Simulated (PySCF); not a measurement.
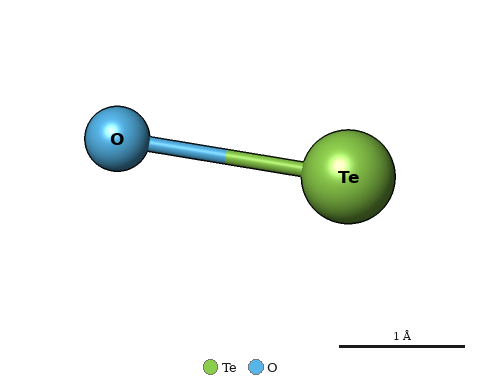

A diatomic species, drawn at its PW91/3-21G (UKS) bond length. State: charge +1, doublet. Singly occupied orbitals: π↑. Program: PySCF 2.14.0; non-relativistic.

Give the equilibrium distance, the harmonic wavenumber and the dissociation energy to ground-configuration atoms with CCSD/3-21G (ROHF); HF/3-21G (ROHF); MP2/3-21G (ROHF); PBE/3-21G (UKS); PW91/3-21G (UKS); SCS-MP2/3-21G (ROHF); r2SCAN/3-21G (UKS); r2SCAN0/3-21G (UKS).

The species is TeO⁺.

| level | r_e (Å) | ω_e (cm⁻¹) | D_e (eV) |
| --- | --- | --- | --- |
| CCSD/3-21G (ROHF) | 1.892 | 739 | 1.57 |
| HF/3-21G (ROHF) | 1.799 | 954 | −2.59 |
| MP2/3-21G (ROHF) | 1.850 | 981 | 2.14 |
| PBE/3-21G (UKS) | 1.874 | 825 | 3.61 |
| PW91/3-21G (UKS) | 1.872 | 826 | 3.65 |
| SCS-MP2/3-21G (ROHF) | 1.857 | 972 | 1.98 |
| r2SCAN/3-21G (UKS) | 1.861 | 798 | 2.77 |
| r2SCAN0/3-21G (UKS) | 1.899 | 660 | 1.86 |

The run warned: large T1 diagnostic; the curve is not smooth near the minimum. The determinant isn't a pure spin state (⟨S²⟩ up to 1.32).
